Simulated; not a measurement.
**Run report: C$_{2}$H$_{2}$BrF, geometry relaxation**

- system: C$_{2}$H$_{2}$BrF
- method: RKS PBE0-D4/def2-SVP

It belongs to a series of runs on one base structure; here: end point B relaxed. Figures and captions count atoms from 1; the log counts them from 0 in places.

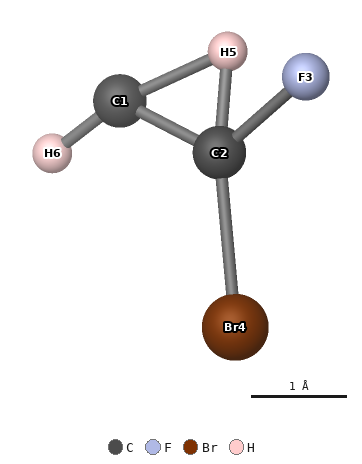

Fig. 1: The starting structure (ball-and-stick view, seen at a tilt; atoms are numbered from 1 in the order of the input). Bond lengths as drawn: Br–C 1.85 Å, C–C 1.38 Å, C–F 1.37 Å and C–H 1.01 to 1.34 Å.

## Input
```yaml
crystal:
  periodic: [false, false, false]
  atoms:
    - { symbol: C, position_ang: [0.6366, 0.1021, 0.4547] }
    - { symbol: C, position_ang: [-0.5127, -0.0521, -0.2922] }
    - { symbol: F, position_ang: [-1.626, 0.717, -0.0522] }
    - { symbol: Br, position_ang: [-0.5401, -1.3109, -1.6451] }
    - { symbol: H, position_ang: [-0.62785, 0.5171, 0.63022] }
    - { symbol: H, position_ang: [1.4902, -0.4174, 0.2883] }
basis:
  gaussian: { orbitals: def2-SVP }
hamiltonian:
  xc: pbe0
  dispersion: d4
relax:
  f_tol: 0.02
  max_steps: 50
```

Run on 2 threads of Intel Xeon (Sapphire Rapids), 16 GiB of memory available, shared host.

Launched with:
```bash
dft run input.yaml --threads 2 --pin off --max-ram 3072MiB --backend cpu --events-out ev --progress --plain --runs-dir out
```

## The program's output
```
The last accepted step is kept in [file] (removed where the run ends without a failure and the disk answers)
Engine: dft, x86_64-unknown-linux-gnu
Functional definition: PBE0
  parameter a = 0.25
  parameter kappa = 0.804
  parameter beta = 0.06672455060314922
  exchange = (1 - a)*pbe_x(kappa = kappa, mu = beta*pi^2/3) + a*exact_x
  correlation = pbe_c(beta = beta)
912 factors; integrals over basis functions are off by at most 2.7e-4 eV
mean field evaluation 1: about -74832.2762 eV, gradient 4.4e1 eV
mean field evaluation 2: about -74820.3280 eV, gradient 7.5e1 eV
mean field evaluation 4: about -74837.0702 eV, gradient 5.0e0 eV
mean field evaluation 8: about -74837.1589 eV, gradient 4.3e-1 eV
mean field evaluation 16: about -74837.1594 eV, gradient 5.2e-5 eV
mean field -74837.15940760 eV, -2750.2148817808 hartree, gradient 5.2e-5 eV, S^2 0.000000; 0 other end points of the search recorded, 0 dependent functions left out
the calculation of the forces begins
reference -74837.15942511 eV, -2750.2148824243 hartree; 29, 29 occupied and 55, 55 virtual orbitals, 912 factors
relax step   1: F+E_penalty+E_count = -74837.24917868 eV  Δ(F+E_penalty+E_count) = +0.000e0 eV  max|allowed force component| = 9.425e0 eV/Å  Δτ_max = 0.0000 Å  (27 SCF iters, accepted)
these checks for a lower state are left out or cut short: starts, cluster_reference, orbital_swaps, neighbouring_geometries, increment
912 factors; integrals over basis functions are off by at most 5.6e-4 eV
mean field -74839.46375659 eV, -2750.2995650440 hartree, gradient 2.5e-5 eV, S^2 0.000000; 0 other end points of the search recorded, 0 dependent functions left out
the calculation of the forces begins
reference -74839.46377474 eV, -2750.2995657113 hartree; 29, 29 occupied and 55, 55 virtual orbitals, 912 factors
relax step   2: F+E_penalty+E_count = -74839.55278106 eV  Δ(F+E_penalty+E_count) = -2.304e0 eV  max|allowed force component| = 5.486e0 eV/Å  Δτ_max = 0.1950 Å  (36 SCF iters, accepted)
these checks for a lower state are left out or cut short: starts, cluster_reference, orbital_swaps, neighbouring_geometries, increment
912 factors; integrals over basis functions are off by at most 1.0e-3 eV
mean field evaluation 32: about -74841.0860 eV, gradient 1.1e-5 eV
mean field -74841.08603455 eV, -2750.3591826597 hartree, gradient 1.1e-5 eV, S^2 0.000000; 0 other end points of the search recorded, 0 dependent functions left out
the calculation of the forces begins
reference -74841.08605291 eV, -2750.3591833341 hartree; 29, 29 occupied and 55, 55 virtual orbitals, 912 factors
relax step   3: F+E_penalty+E_count = -74841.17861594 eV  Δ(F+E_penalty+E_count) = -1.626e0 eV  max|allowed force component| = 3.326e0 eV/Å  Δτ_max = 0.1949 Å  (32 SCF iters, accepted)
these checks for a lower state are left out or cut short: starts, cluster_reference, orbital_swaps, neighbouring_geometries, increment
912 factors; integrals over basis functions are off by at most 5.3e-4 eV
mean field -74842.20975202 eV, -2750.4004785150 hartree, gradient 9.8e-6 eV, S^2 0.000000; 0 other end points of the search recorded, 0 dependent functions left out
the calculation of the forces begins
reference -74842.20977060 eV, -2750.4004791976 hartree; 29, 29 occupied and 55, 55 virtual orbitals, 912 factors
relax step   4: F+E_penalty+E_count = -74842.30240102 eV  Δ(F+E_penalty+E_count) = -1.124e0 eV  max|allowed force component| = 2.421e0 eV/Å  Δτ_max = 0.1928 Å  (31 SCF iters, accepted)
these checks for a lower state are left out or cut short: starts, cluster_reference, orbital_swaps, neighbouring_geometries, increment
912 factors; integrals over basis functions are off by at most 4.5e-4 eV
mean field -74842.89187688 eV, -2750.4255461413 hartree, gradient 9.7e-6 eV, S^2 0.000000; 0 other end points of the search recorded, 0 dependent functions left out
the calculation of the forces begins
reference -74842.89189585 eV, -2750.4255468383 hartree; 29, 29 occupied and 55, 55 virtual orbitals, 912 factors
relax step   5: F+E_penalty+E_count = -74842.98443764 eV  Δ(F+E_penalty+E_count) = -6.820e-1 eV  max|allowed force component| = 1.824e0 eV/Å  Δτ_max = 0.1967 Å  (28 SCF iters, accepted)
these checks for a lower state are left out or cut short: starts, cluster_reference, orbital_swaps, neighbouring_geometries, increment
912 factors; integrals over basis functions are off by at most 6.0e-4 eV
mean field -74843.29201094 eV, -2750.4402507967 hartree, gradient 2.0e-5 eV, S^2 0.000000; 0 other end points of the search recorded, 0 dependent functions left out
the calculation of the forces begins
reference -74843.29202958 eV, -2750.4402514816 hartree; 29, 29 occupied and 55, 55 virtual orbitals, 912 factors
relax step   6: F+E_penalty+E_count = -74843.38541727 eV  Δ(F+E_penalty+E_count) = -4.010e-1 eV  max|allowed force component| = 1.140e0 eV/Å  Δτ_max = 0.2000 Å  (28 SCF iters, accepted)
these checks for a lower state are left out or cut short: starts, cluster_reference, orbital_swaps, neighbouring_geometries, increment
912 factors; integrals over basis functions are off by at most 6.8e-4 eV
mean field -74843.39430244 eV, -2750.4440099399 hartree, gradient 1.3e-5 eV, S^2 0.000000; 0 other end points of the search recorded, 0 dependent functions left out
the calculation of the forces begins
reference -74843.39432100 eV, -2750.4440106220 hartree; 29, 29 occupied and 55, 55 virtual orbitals, 912 factors
relax step   7: F+E_penalty+E_count = -74843.48717738 eV  Δ(F+E_penalty+E_count) = -1.018e-1 eV  max|allowed force component| = 5.716e-1 eV/Å  Δτ_max = 0.1917 Å  (29 SCF iters, accepted)
these checks for a lower state are left out or cut short: starts, cluster_reference, orbital_swaps, neighbouring_geometries, increment
912 factors; integrals over basis functions are off by at most 6.8e-4 eV
mean field evaluation 64: about -74843.4074 eV, gradient 5.2e-5 eV
mean field -74843.40744501 eV, -2750.4444929206 hartree, gradient 2.1e-5 eV, S^2 0.000000; 0 other end points of the search recorded, 0 dependent functions left out
the calculation of the forces begins
reference -74843.40746351 eV, -2750.4444936002 hartree; 29, 29 occupied and 55, 55 virtual orbitals, 912 factors
relax step   8: F+E_penalty+E_count = -74843.50054025 eV  Δ(F+E_penalty+E_count) = -1.336e-2 eV  max|allowed force component| = 2.490e-1 eV/Å  Δτ_max = 0.0365 Å  (30 SCF iters, accepted)
these checks for a lower state are left out or cut short: starts, cluster_reference, orbital_swaps, neighbouring_geometries, increment
912 factors; integrals over basis functions are off by at most 6.7e-4 eV
mean field -74843.40977340 eV, -2750.4445784871 hartree, gradient 2.2e-5 eV, S^2 0.000000; 0 other end points of the search recorded, 0 dependent functions left out
the calculation of the forces begins
reference -74843.40979188 eV, -2750.4445791663 hartree; 29, 29 occupied and 55, 55 virtual orbitals, 912 factors
relax step   9: F+E_penalty+E_count = -74843.50291900 eV  Δ(F+E_penalty+E_count) = -2.379e-3 eV  max|allowed force component| = 4.806e-2 eV/Å  Δτ_max = 0.0175 Å  (30 SCF iters, accepted)
these checks for a lower state are left out or cut short: starts, cluster_reference, orbital_swaps, neighbouring_geometries, increment
912 factors; integrals over basis functions are off by at most 6.7e-4 eV
mean field -74843.40973818 eV, -2750.4445771929 hartree, gradient 1.7e-5 eV, S^2 0.000000; 0 other end points of the search recorded, 0 dependent functions left out
the calculation of the forces begins
reference -74843.40975666 eV, -2750.4445778722 hartree; 29, 29 occupied and 55, 55 virtual orbitals, 912 factors
relax step  10: F+E_penalty+E_count = -74843.50286979 eV  Δ(F+E_penalty+E_count) = +4.921e-5 eV  max|allowed force component| = 9.428e-2 eV/Å  Δτ_max = 0.0064 Å  (25 SCF iters, rejected (line search))
these checks for a lower state are left out or cut short: starts, cluster_reference, orbital_swaps, neighbouring_geometries, increment
912 factors; integrals over basis functions are off by at most 6.7e-4 eV
mean field -74843.40994888 eV, -2750.4445849359 hartree, gradient 1.2e-5 eV, S^2 0.000000; 0 other end points of the search recorded, 0 dependent functions left out
the calculation of the forces begins
reference -74843.40996736 eV, -2750.4445856152 hartree; 29, 29 occupied and 55, 55 virtual orbitals, 912 factors
relax step  11: F+E_penalty+E_count = -74843.50308373 eV  Δ(F+E_penalty+E_count) = -1.647e-4 eV  max|allowed force component| = 5.996e-3 eV/Å  Δτ_max = 0.0032 Å  (24 SCF iters, accepted)
912 factors; integrals over basis functions are off by at most 6.7e-4 eV
mean field evaluation 96: about -74843.4099 eV, gradient 4.0e-2 eV
```

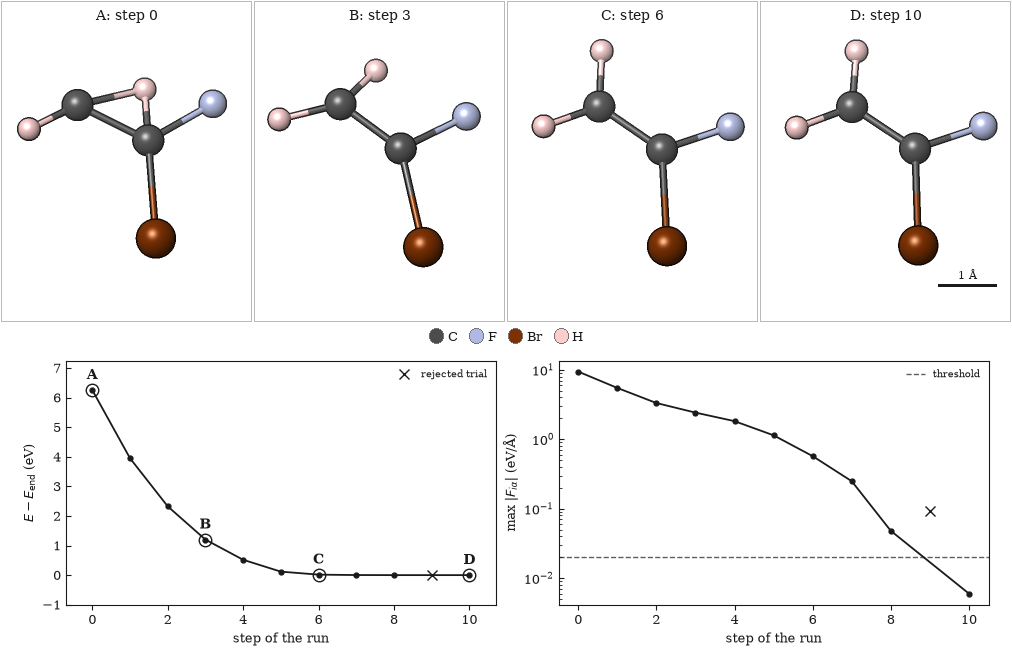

Fig. 2: Frames of the relaxation (ball-and-stick view, seen at a tilt) above the curves, on which the letters mark them (the first geometry is step 0 here and step 1 in the log).

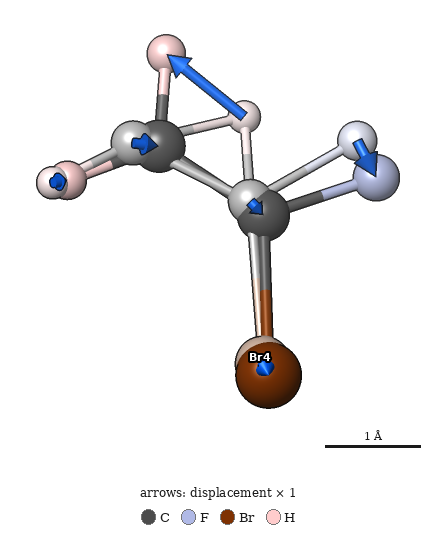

Fig. 3: Start (faint) and end (solid) with the displacements as blue arrows, at true length (ball-and-stick view, seen at a tilt). The two geometries are laid on each other by the best rigid fit. After 10 geometry steps the energy has fallen by 6.254 eV. Largest force component: 9.4 eV/Å at the start, 0.006 eV/Å at the end. The line search rejected the trial step at point 9 (counted from 0) and went back. The largest move after the best rigid fit is that of H5, 1.06 Å. By element the largest moves are H 1.06 Å, F 0.44 Å, C 0.30 Å, Br 0.20 Å. Among the contacts that change: C2–H5 1.090 → 2.086 Å, C1–H5 1.342 → 1.092 Å, C1–H6 1.013 → 1.088 Å, C2–F3 1.374 → 1.318 Å. Bonds break: C2–H5 (1.09 → 2.09 Å). Among the angles that change: C2–C1–H5 47.2° → 118.9°, H5–C1–H6 166.8° → 120.1°, F3–C2–Br4 119.8° → 112.2°. (Atoms are counted from 1 in the order of the input.)

```
mean field -74843.40994888 eV, -2750.4445849359 hartree, gradient 1.2e-5 eV, S^2 0.000000; 1 other end points of the search recorded, 0 dependent functions left out
the calculation of the forces begins
reference -74843.40996736 eV, -2750.4445856152 hartree; 29, 29 occupied and 55, 55 virtual orbitals, 912 factors
Total energy: -74843.50310222 eV, -2750.4480082580 hartree
Atom 0 at     0.335711     0.117597     0.438527 Å, force    -0.000654    -0.001506     0.001830 eV/Å
Atom 1 at    -0.638932    -0.131234    -0.426559 Å, force    -0.003347     0.005996     0.001728 eV/Å
Atom 2 at    -1.815823     0.460514    -0.373152 Å, force     0.001449    -0.001153    -0.001860 eV/Å
Atom 3 at    -0.518111    -1.344514    -1.852452 Å, force     0.001609    -0.004448    -0.001837 eV/Å
Atom 4 at     0.162792     0.844979     1.233953 Å, force     0.002837    -0.000446     0.003171 eV/Å
Atom 5 at     1.294513    -0.391542     0.363404 Å, force    -0.001895     0.001558    -0.003031 eV/Å
Dipole moment:     0.207069     0.007946     0.128622 e Å
```

## Trajectory as extended XYZ (Å, eV, eV/Å), 11 frames, from step=1 to step=11
```
6
Properties=species:S:1:pos:R:3:forces:R:3 step=1 energy=-74837.24918
C     0.6366    0.1021    0.4547   -9.4251   3.7686  -1.2454
C    -0.5127   -0.0521   -0.2922    7.1334  -4.8959  -4.8870
F    -1.6260    0.7170   -0.0522   -2.8642   0.7517  -1.4068
Br   -0.5401   -1.3109   -1.6451   -1.2987  -0.6510  -1.3431
H    -0.6279    0.5171    0.6302    3.7880   3.0253   8.9184
H     1.4902   -0.4174    0.2883    2.6666  -1.9987  -0.0362
6
Properties=species:S:1:pos:R:3:forces:R:3 step=2 energy=-74839.55278
C     0.6079    0.2070    0.4126   -3.6599  -0.1633  -1.0380
C    -0.4366   -0.0905   -0.3470    1.9917  -2.2672  -3.4805
F    -1.6118    0.6244   -0.0694   -1.7157  -0.1351  -1.5524
Br   -0.6932   -1.3295   -1.7643   -0.2726   0.2463   0.1026
H    -0.5532    0.5544    0.7099    3.7189   1.9379   5.4863
H     1.5071   -0.4100    0.4419   -0.0624   0.3814   0.4820
6
Properties=species:S:1:pos:R:3:forces:R:3 step=3 energy=-74841.17862
C     0.5582    0.2101    0.3732   -1.0665  -0.3454   0.6643
C    -0.4055   -0.1080   -0.4251   -2.6614  -0.9838  -2.7040
F    -1.6219    0.5605   -0.1073    0.0103  -0.8907  -1.5895
Br   -0.7524   -1.3447   -1.8214    0.3002   0.4712   0.3146
H    -0.4240    0.6116    0.8442    3.3264   1.1607   2.9771
H     1.4658   -0.3736    0.5202    0.0910   0.5880   0.3374
6
Properties=species:S:1:pos:R:3:forces:R:3 step=4 energy=-74842.30240
C     0.5003    0.1794    0.3733   -0.1397  -1.0806   0.0655
C    -0.4508   -0.1310   -0.4745   -2.4208   0.1931  -0.6234
F    -1.6550    0.5334   -0.1733    0.7871  -1.0131  -1.2704
Br   -0.7522   -1.3497   -1.8471    0.3591   0.1433  -0.0738
H    -0.2873    0.6680    0.9679    2.0600   0.9646   1.8917
H     1.4652   -0.3442    0.5375   -0.6457   0.7926   0.0103
6
Properties=species:S:1:pos:R:3:forces:R:3 step=5 energy=-74842.98444
C     0.4540    0.1237    0.3812   -1.8239   0.2681   0.3078
C    -0.5055   -0.1645   -0.4910   -1.0972   0.8136   0.7942
F    -1.6693    0.5079   -0.2370    0.3350  -0.6834  -0.8518
Br   -0.7303   -1.3520   -1.8784    0.3175  -0.1932  -0.3538
H    -0.1551    0.7468    1.0903    1.7649  -0.1010   0.1349
H     1.4263   -0.3061    0.5185    0.5037  -0.1042  -0.0312
6
Properties=species:S:1:pos:R:3:forces:R:3 step=6 energy=-74843.38542
C     0.3882    0.1111    0.4063   -0.5700   0.6192   0.8442
C    -0.5828   -0.1286   -0.4477   -1.1404   0.2661  -0.0772
F    -1.7680    0.4923   -0.3325    0.6041  -0.3127  -0.0879
Br   -0.5872   -1.3464   -1.8257    0.1042  -0.4223  -0.6405
H     0.0106    0.7940    1.1918    0.8677  -0.1468  -0.0912
H     1.3594   -0.3665    0.3914    0.1345  -0.0034   0.0526
6
Properties=species:S:1:pos:R:3:forces:R:3 step=7 energy=-74843.48718
C     0.3309    0.1265    0.4457   -0.0569  -0.4456  -0.5716
C    -0.6345   -0.1417   -0.4381    0.1116   0.3498   0.4937
F    -1.8149    0.4498   -0.3879    0.0141   0.0029   0.0171
Br   -0.5438   -1.3486   -1.8689    0.1536  -0.0065   0.0742
H     0.1873    0.8416    1.2490   -0.2627   0.1964   0.0800
H     1.2951   -0.3718    0.3839    0.0403  -0.0970  -0.0933
6
Properties=species:S:1:pos:R:3:forces:R:3 step=8 energy=-74843.50054
C     0.3310    0.1180    0.4395    0.1645   0.0831   0.1711
C    -0.6416   -0.1315   -0.4283   -0.0765   0.0913   0.0651
F    -1.8204    0.4618   -0.3773    0.0832  -0.0660  -0.0246
Br   -0.5123   -1.3475   -1.8514   -0.0169   0.0142   0.0067
H     0.1701    0.8494    1.2460    0.0038  -0.2075  -0.2490
H     1.2934   -0.3943    0.3553   -0.1581   0.0849   0.0307
6
Properties=species:S:1:pos:R:3:forces:R:3 step=9 energy=-74843.50292
C     0.3363    0.1158    0.4392   -0.0156   0.0153   0.0031
C    -0.6385   -0.1335   -0.4254   -0.0468   0.0481  -0.0070
F    -1.8154    0.4612   -0.3732    0.0444  -0.0252   0.0096
Br   -0.5193   -1.3427   -1.8526    0.0053  -0.0302  -0.0211
H     0.1610    0.8458    1.2315    0.0124  -0.0023   0.0150
H     1.2962   -0.3909    0.3642    0.0002  -0.0056   0.0004
6
Properties=species:S:1:pos:R:3:forces:R:3 step=10 energy=-74843.50287 accepted=F
C     0.3347    0.1180    0.4386    0.0395  -0.0091  -0.0047
C    -0.6382   -0.1291   -0.4286    0.0504  -0.0467   0.0182
F    -1.8131    0.4615   -0.3730   -0.0943   0.0361  -0.0189
Br   -0.5190   -1.3476   -1.8514    0.0040   0.0171   0.0048
H     0.1613    0.8422    1.2368    0.0004   0.0056  -0.0040
H     1.2943   -0.3892    0.3612    0.0000  -0.0030   0.0046
6
Properties=species:S:1:pos:R:3:forces:R:3 step=11 energy=-74843.50308
C     0.3357    0.1176    0.4385   -0.0007  -0.0015   0.0018
C    -0.6389   -0.1312   -0.4266   -0.0033   0.0060   0.0017
F    -1.8158    0.4605   -0.3732    0.0014  -0.0012  -0.0019
Br   -0.5181   -1.3445   -1.8525    0.0016  -0.0044  -0.0018
H     0.1628    0.8450    1.2340    0.0028  -0.0004   0.0032
H     1.2945   -0.3915    0.3634   -0.0019   0.0016  -0.0030
```

## Summary

| quantity | value |
| --- | --- |
| outcome | converged |
| total energy | −74843.5031 eV |
| mean-field energy | −74843.4100 eV |
| largest force (length of the vector) at the end | 0.007 eV/Å |
| wall time | 16 s (CPU time 30 s) |
| peak memory | 0.21 GiB |
